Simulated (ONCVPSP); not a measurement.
# Arsenic: generating and testing an ONCV potential

Task: generate the file, and judge it by its errors in other configurations, its logarithmic derivatives, its ghosts and its cutoff.

Method: ONCVPSP 4.0.1.1 (patched build), PBEsol, scalar-relativistic.

## 1. Starting point

Typed settings, in words:

```json
{
 "element": "arsenic (As, Z = 33)",
 "type": "optimised norm-conserving Vanderbilt (ONCV)",
 "frozen core": "[Ar]",
 "valence charge": "15",
 "reference configuration": "3d10 4s2 4p3",
 "partial waves": "4s: rc 1.45 bohr, ncon 3, nbas 8, qcut 3.6 1/bohr, 3 projectors, debl 1.6 Ha; 4p: rc 2.20 bohr, ncon 4, nbas 9, qcut 4.3 1/bohr, 3 projectors, debl 1.7 Ha; 3d: rc 0.65 bohr, ncon 4, nbas 9, qcut 26.9 1/bohr, 2 projectors, debl 3.5 Ha",
 "local potential": "polynomial inside 0.50 bohr (lpopt 5, dvloc0 0 Ha)",
 "core correction": "not asked for"
}
```

The nodes and maxima of the atom's own shells, from an earlier all-electron run, set the scale for the radii.

All-electron outer shells of the reference configuration (PBEsol, scalar-relativistic, ld1.x):

```csv
shell,level (eV),outermost node (bohr),outermost maximum (bohr)
3s,-189.91,0.25,0.52
3p,-133.47,0.22,0.52
3d,-40.64,–,0.47
4s,-14.50,0.73,1.61
4p,-5.20,0.78,1.97
```

## 2. Generation

Input file As.dat:

```
# ATOM AND REFERENCE CONFIGURATION
# atsym  z   nc   nv     iexc    psfile
  As 33.00    5    3  -116133      upf
#
#   n    l    f
    1    0    2.00
    2    0    2.00
    2    1    6.00
    3    0    2.00
    3    1    6.00
    3    2   10.00
    4    0    2.00
    4    1    3.00
#
# PSEUDOPOTENTIAL AND OPTIMIZATION
# lmax
    2
#
#   l,   rc,      ep,       ncon, nbas, qcut
    0    1.45    0.00    3    8    3.60
    1    2.20    0.00    4    9    4.30
    2    0.65    0.00    4    9   26.90
#
# LOCAL POTENTIAL
# lloc, lpopt,  rc(5),   dvloc0
    4    5    0.50    0.00
#
# VANDERBILT-KLEINMAN-BYLANDER PROJECTORs
# l, nproj, debl
    0    3    1.60
    1    3    1.70
    2    2    3.50
#
# MODEL CORE CHARGE
# icmod, fcfact, rcfact
    0    0.00    0.00
#
# LOG DERIVATIVE ANALYSIS
# epsh1, epsh2, depsh
   -3.00    5.00    0.02
#
# OUTPUT GRID
# rlmax, drl
    6.00    0.01
#
# TEST CONFIGURATIONS
# ncnf
    4
# nvcnf
#   n    l    f
    3
    3    2   10.00
    4    0    2.00
    4    1    2.00
#
    3
    3    2   10.00
    4    0    2.00
    4    1    1.00
#
    3
    3    2   10.00
    4    0    2.00
    4    1    0.00
#
    3
    3    2   10.00
    4    0    1.00
    4    1    4.00
#
```

Launch:

```
$ oncvpsp.x < As.dat > As.out
```

What the program wrote to As.out (without the consistency checks and plot data):

```text
ONCVPSP  (Optimized Norm-Conservinng Vanderbilt PSeudopotential)
scalar-relativistic version 4.0.1.1, modified

#   n    l    f        energy (Ha)
    1    0    2.00    -4.3033646E+02
    2    0    2.00    -5.4593339E+01
    2    1    6.00    -4.7884185E+01
    3    0    2.00    -6.9789104E+00
    3    1    6.00    -4.9048089E+00
    3    2   10.00    -1.4935959E+00
    4    0    2.00    -5.3298506E-01
    4    1    3.00    -1.9096982E-01

Reference configufation results
  iterations    24
  all-electron total energy (Ha)   -2.25920662D+03

Begin loop to  construct optimized pseudo wave functions
and semi-local pseudopoentials for all angular momenta

   Wellstate for l =  0  n =  5
     eigenvalue =   1.0670
     asymptotic potential =   1.5670
     half-point radius =  2.9650

   Wellstate for l =  0  n =  6
     eigenvalue =   2.6670
     asymptotic potential =   3.1670
     half-point radius =  3.2850

Calculating optimized projector #   1

 for l=   0

    Fraction of norm inside rc  0.260725
    Optimizing pswf for qcut=   3.59 a_B^-1,  ecut=   6.46 Ha
    Residual kinetic energy error=  8.80D-03 Ha

    Energy error per electron        Cutoff
         Ha          eV             Ha
         0.01000     0.27211        6.25
         0.00100     0.02721       31.50
         0.00010     0.00272       90.01

Calculating optimized projector #   2

 for l=   0

    Fraction of norm inside rc  0.151749
    Optimizing pswf for qcut=   3.59 a_B^-1,  ecut=   6.46 Ha
    Residual kinetic energy error=  2.16D-02 Ha

    Energy error per electron        Cutoff
         Ha          eV             Ha
         0.01000     0.27211        7.58
         0.00100     0.02721       49.38
         0.00010     0.00272      129.20

Calculating optimized projector #   3

 for l=   0

    Fraction of norm inside rc  0.092323
    Optimizing pswf for qcut=   3.59 a_B^-1,  ecut=   6.46 Ha
    Residual kinetic energy error=  6.90D-02 Ha

    Energy error per electron        Cutoff
         Ha          eV             Ha
         0.01000     0.27211       12.67
         0.00100     0.02721       34.96
         0.00010     0.00272       89.00
         0.00001     0.00027      194.77

   Wellstate for l =  1  n =  6
     eigenvalue =   1.5090
     asymptotic potential =   2.0090
     half-point radius =  4.7531

   Wellstate for l =  1  n =  7
     eigenvalue =   3.2090
     asymptotic potential =   3.7090
     half-point radius =  4.3709

Calculating optimized projector #   1

 for l=   1

    Fraction of norm inside rc  0.432993
    Optimizing pswf for qcut=   4.30 a_B^-1,  ecut=   9.25 Ha
    Residual kinetic energy error=  5.33D-05 Ha

    Energy error per electron        Cutoff
         Ha          eV             Ha
         0.01000     0.27211        2.27
         0.00100     0.02721        4.01
         0.00010     0.00272        8.48
         0.00001     0.00027       35.55

Calculating optimized projector #   2

 for l=   1

    Fraction of norm inside rc  0.125271
    Optimizing pswf for qcut=   4.30 a_B^-1,  ecut=   9.25 Ha
    Residual kinetic energy error=  3.97D-04 Ha

    Energy error per electron        Cutoff
         Ha          eV             Ha
         0.01000     0.27211        3.81
         0.00100     0.02721        7.63
         0.00010     0.00272       15.92
         0.00001     0.00027       55.66

Calculating optimized projector #   3

 for l=   1

    Fraction of norm inside rc  0.126303
    Optimizing pswf for qcut=   4.30 a_B^-1,  ecut=   9.25 Ha
    Residual kinetic energy error=  2.01D-03 Ha

    Energy error per electron        Cutoff
         Ha          eV             Ha
         0.01000     0.27211        7.15
         0.00100     0.02721        9.96
         0.00010     0.00272       24.79
         0.00001     0.00027       78.46

   Wellstate for l =  2  n =  5
     eigenvalue =   2.0064
     asymptotic potential =   2.5064
     half-point radius =  3.2028

Calculating optimized projector #   1

 for l=   2

    Fraction of norm inside rc  0.558307
    Optimizing pswf for qcut=  26.92 a_B^-1,  ecut= 362.36 Ha
    Residual kinetic energy error=  7.69D-08 Ha

    Energy error per electron        Cutoff
         Ha          eV             Ha
         0.01000     0.27211      207.19
         0.00100     0.02721      250.79
         0.00010     0.00272      286.33
         0.00001     0.00027      315.12

Calculating optimized projector #   2

 for l=   2

    Fraction of norm inside rc  0.033633
    Optimizing pswf for qcut=  26.92 a_B^-1,  ecut= 362.36 Ha
    Residual kinetic energy error=  1.51D-08 Ha

    Energy error per electron        Cutoff
         Ha          eV             Ha
         0.01000     0.27211      158.99
         0.00100     0.02721      213.49
         0.00010     0.00272      258.13
         0.00001     0.00027      294.32

Construct Vanderbilt / Kleinmman-Bylander projectors

B matrix Hermiticity error, ll=   0
   1   2    1.2038E-04
   1   3   -2.2315E-04
   2   3    1.0091E-04

  Orthonormal projector coefficients  8.0108E+02  1.9650E+01  1.8201E+00

B matrix Hermiticity error, ll=   1
   1   2   -7.8157E-05
   1   3    1.2423E-04
   2   3    7.6668E-05

  Orthonormal projector coefficients  1.3637E+01  1.8272E+00  4.6421E-01

B matrix Hermiticity error, ll=   2
   1   2   -5.3733E-04

  Orthonormal projector coefficients -2.6315E+01 -5.2205E+00

Pseudoatom total energy -111.023044

Diagnostic tests using Vanderbilt-Kleinman-Bylander pseudopotentials
  1 or more projectors used as specified by nproj input data

   l    rcore       rmatch      e in        delta e   norm test  slope test

   0   1.4567435   1.5009734  -0.5329851   0.0001078   1.0000448   0.9987749
   0   1.4567435   1.5009734   1.0670149   0.0007381   1.0002576   1.0002576
   0   1.4567435   1.5009734   2.6670149   0.0003114   1.0004925   1.0004925

   1   2.2011202   2.2679510  -0.1909698  -0.0000005   1.0000305   1.0000431
   1   2.2011202   2.2679510   1.5090302   0.0000060   1.0001671   1.0001671
   1   2.2011202   2.2679510   3.2090302   0.0000587   1.0001989   1.0001989

   2   0.6535122   0.6733542  -1.4935959  -0.0000685   1.0002713   1.0002137
   2   0.6535122   0.6733542   2.0064041  -0.0002790   1.0006945   1.0006945

 Testing for bound ghosts
   n   l    E NL Schr. Eq   E Basis Diag.   E Cutoff

       0                       -5.312246    163.25  WARNING - GHOST(-)
   1   0       -0.532877       -0.519742    163.25

       1                       -1.263352    102.95  WARNING - GHOST(-)
   2   1       -0.190970       -0.187397    102.95

   3   2       -1.493664       -1.454778   1036.50

 Testing for highly-localized positive-energy ghosts
       l    <radius>/rc     E Basis Diag.   E Cutoff

       0        0.812857        8.917549    163.25  WARNING - GHOST(+)

       0        0.787499       35.157129    163.25  WARNING - GHOST(+)

       0        0.900220      114.277761    163.25  WARNING - GHOST(+)

       0        0.615111      821.078453    163.25  WARNING - GHOST(+)

Test configuration 0

   n   l     f        eae           eps        diff
   1   0  2.0000 -430.33645609
   2   0  2.0000  -54.59333899
   2   1  6.0000  -47.88418540
   3   0  2.0000   -6.97891045
   3   1  6.0000   -4.90480894
   3   2 10.0000   -1.49359592   -1.49366443   -6.85D-05
   4   0  2.0000   -0.53298506   -0.53287725    1.08D-04
   4   1  3.0000   -0.19096982   -0.19097036   -5.43D-07

    Total energies and differences
      AE_ref= -2.25920662D+03  AE_tst= -2.25920662D+03  dif=  0.00D+00
      PS_ref= -1.11023044D+02  PS_tst= -1.11023044D+02  dif=  8.53D-14
      PSP excitation error= -8.53D-14

Test configuration 1

   n   l     f        eae           eps        diff
   1   0  2.0000 -430.70007122
   2   0  2.0000  -54.95402540
   2   1  6.0000  -48.24525576
   3   0  2.0000   -7.33851464
   3   1  6.0000   -5.26437289
   3   2 10.0000   -1.85242548   -1.85082205    1.60D-03
   4   0  2.0000   -0.85928805   -0.85928168    6.37D-06
   4   1  2.0000   -0.49084431   -0.49101463   -1.70D-04

    Total energies and differences
      AE_ref= -2.25920662D+03  AE_tst= -2.25887006D+03  dif=  3.37D-01
      PS_ref= -1.11023044D+02  PS_tst= -1.10686372D+02  dif=  3.37D-01
      PSP excitation error= -1.12D-04

Test configuration 2

   n   l     f        eae           eps        diff
   1   0  2.0000 -431.13499770
   2   0  2.0000  -55.38271398
   2   1  6.0000  -48.67472718
   3   0  2.0000   -7.76472608
   3   1  6.0000   -5.69044012
   3   2 10.0000   -2.27687320   -2.27244977    4.42D-03
   4   0  2.0000   -1.23077025   -1.23112946   -3.59D-04
   4   1  1.0000   -0.83408751   -0.83479081   -7.03D-04

    Total energies and differences
      AE_ref= -2.25920662D+03  AE_tst= -2.25821072D+03  dif=  9.96D-01
      PS_ref= -1.11023044D+02  PS_tst= -1.10026535D+02  dif=  9.97D-01
      PSP excitation error= -6.07D-04

Test configuration 3

   n   l     f        eae           eps        diff
   1   0  2.0000 -431.62955638
   2   0  2.0000  -55.86714637
   2   1  6.0000  -49.16040720
   3   0  2.0000   -8.24496908
   3   1  6.0000   -6.17039399
   3   2 10.0000   -2.75414620   -2.74590957    8.24D-03
   4   0  2.0000   -1.63395919   -1.63501446   -1.06D-03

    Total energies and differences
      AE_ref= -2.25920662D+03  AE_tst= -2.25719190D+03  dif=  2.01D+00
      PS_ref= -1.11023044D+02  PS_tst= -1.09006382D+02  dif=  2.02D+00
      PSP excitation error= -1.94D-03

Test configuration 4

   n   l     f        eae           eps        diff
   1   0  2.0000 -430.39967434
   2   0  2.0000  -54.65449232
   2   1  6.0000  -47.94522420
   3   0  2.0000   -7.04144490
   3   1  6.0000   -4.96706737
   3   2 10.0000   -1.55427371   -1.55361422    6.59D-04
   4   0  1.0000   -0.56523957   -0.56476577    4.74D-04
   4   1  4.0000   -0.21462366   -0.21456174    6.19D-05

    Total energies and differences
      AE_ref= -2.25920662D+03  AE_tst= -2.25886026D+03  dif=  3.46D-01
      PS_ref= -1.11023044D+02  PS_tst= -1.10676914D+02  dif=  3.46D-01
      PSP excitation error=  2.31D-04
```

Run time: 7.5 s. Hardware: 1 thread of Neoverse-N1, shared host.

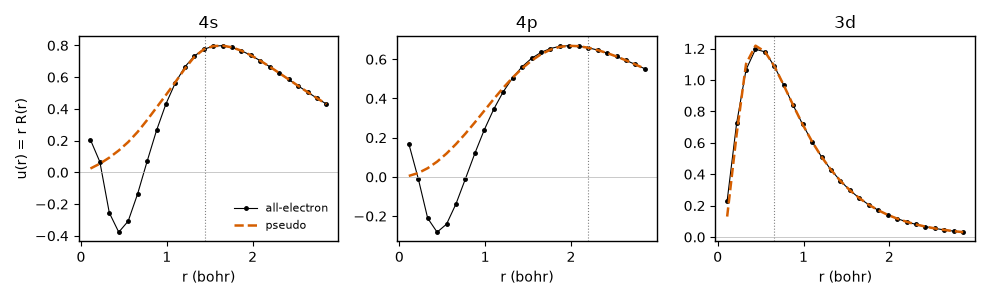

Bound waves of the atom and their pseudo partners (4s, 4p, 3d), with the matching radii dotted. The curves join 26 sampled radii, too few to resolve the innermost nodes.

## 3. Transferability, from the output's test configurations

The tests as a table, with energies relative to 3d10 4s2 4p3.

| valence configuration | charge | ΔE all-electron (eV) | error AE − PS (meV) |
| --- | --- | --- | --- |
| 3d10 4s2 4p2 | +1 | 9.158 | -3.0 |
| 3d10 4s2 4p1 | +2 | 27.100 | -17 |
| 3d10 4s2 4p0 | +3 | 54.823 | -53 |
| 3d10 4s1 4p4 | 0 | 9.425 | +6.3 |

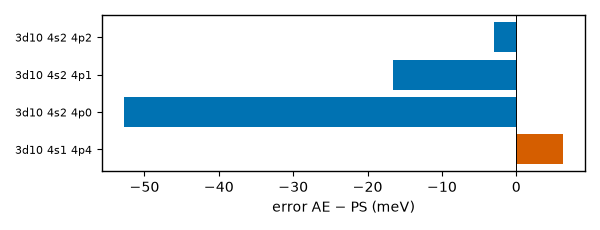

Error of the potential in each test configuration.

## 4. Logarithmic derivatives

Taken from the files of the generation run. The phase is arctan(r·R′/R) of the radial function R, unwrapped, with energies in Ha. A pole is an energy at which the radial function vanishes at the test radius. The pseudo phase is shifted by a multiple of π to meet the all-electron one at the reference energy. Levels narrower than the energy grid can be missing from the poles. The last column is the largest difference on the grid between −0.5 and +0.5 Ha.

| channel | radius (bohr) | reference (Ha) | poles AE | poles PS | window around the reference with phases within 0.05 rad (Ha) | largest difference near zero (rad) |
| --- | --- | --- | --- | --- | --- | --- |
| s | 1.47 | -0.53 | 3.83 | 3.83 | the whole range | 0.000 |
| p | 2.23 | -0.19 | 0.92 | -1.26, 0.92 | above -1.3 | 0.000 |
| d | 0.66 | -1.49 | none | none | the whole range | 0.000 |

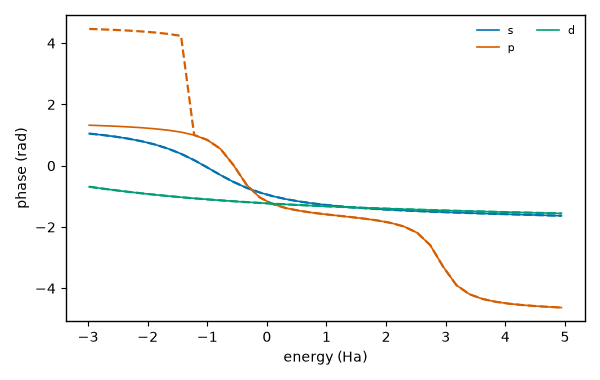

Phases by channel: all-electron solid, pseudo dashed.

## 5. Convergence and ghost test

From the same output: the cutoffs (Ha) at which the residual kinetic energy of the hardest occupied pseudo-wave falls to 1 and 0.1 mHa per electron are 251 Ha and 286 Ha.

The program's own ghost test: GHOST(-) flagged for s at -144.6 eV, p at -34.4 eV; GHOST(+) flagged for s at 242.7 eV, s at 956.7 eV, s at 3109.7 eV, s at 22342.7 eV.

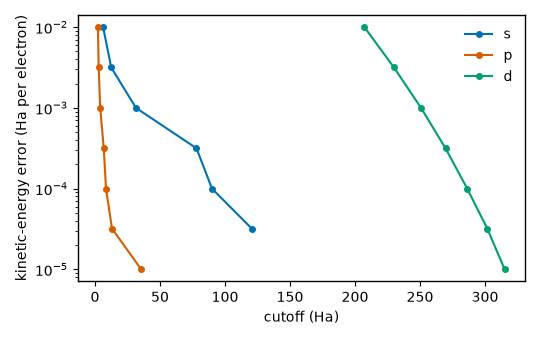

Convergence profile of the first projector's wave in each channel.

## 6. What came out

```
                                                quantity                                                                             value
  cutoffs for 1 and 0.1 mHa per electron, occupied waves                                                                 251 Ha and 286 Ha
                                            bound ghosts                                                   s at -144.55 eV, p at -34.38 eV
                                          GHOST(+) flags  s at 243 eV, s at 957 eV, s at 3110 eV (1 near or above the test basis's cutoff)
                            largest test error (AE − PS)                                                         -53 meV, for 3d10 4s2 4p0
largest phase difference near zero energy, channels read                                                                         0.000 rad
```

It has a bound ghost (s, p), a state that the atom doesn't have, and that rules the file out. The worst unpolarised test, 3d10 4s2 4p0, is off by 53 meV on 54.8 eV; by total energies transferability rates as fair. That test lies far up in energy; among those under 40 eV, nearer to bonding, the largest error is 17 meV. By its cutoff, 251 Ha for the looser tolerance, it is very hard. At the looser tolerance the 3d wave is the slowest; 4s needs 32 Ha. Near zero energy the phases of the channels with partial waves agree within 0.001 rad. The pseudo curves have a pole with no partner nearby in the atom's: p at -1.26 Ha. The program also flags highly localised states, GHOST(+) (s). All of this concerns the isolated atom, not yet a solid.
